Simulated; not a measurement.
# Electron bands of alpha-Ga₂S₃ ferroelectric layer monolayer

Alpha-Ga₂S₃ ferroelectric layer monolayer, with a = 3.605 Å in the plane. These bands were taken from a PBE calculation by the program (a plane-wave cutoff of 420 eV and 18 × 18 × 1 k-points). Zero is the top of the valence band.

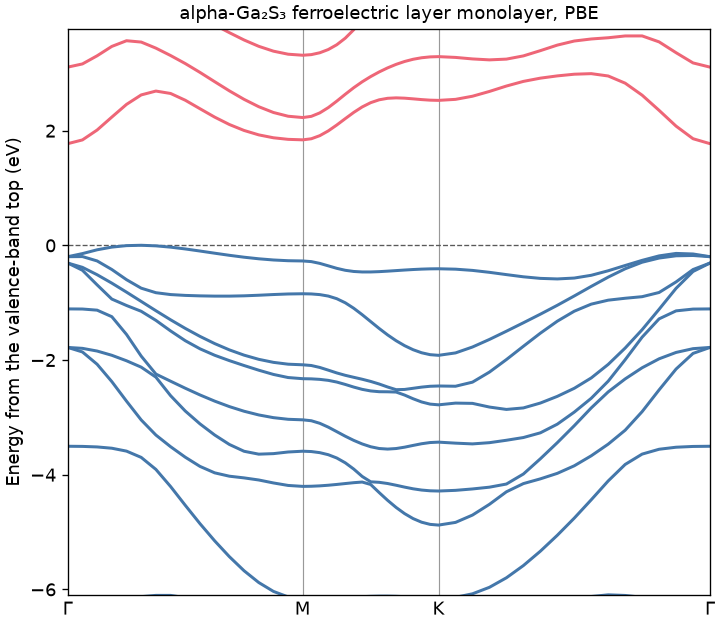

## Read from the plot

1. Where on the path does the valence band peak?
2. Where does the lowest empty state lie?
3. Is the gap on this path direct, and how large is it?

## Answers

1. Between Γ and M (about 31 % of the way from Γ).
2. At Γ.
3. Indirect, 1.77 eV; the smallest vertical gap is 1.97 eV.

PBE as a rule gives too small a gap, so the measured one is probably larger.

Measured cost: 27 s on 2 threads of Arm Neoverse V1, shared host (SCF, bands and DOS, PBE-D3(BJ), Ga2S3, 5 atoms, k-mesh 18×18×1, cutoff 420 eV).
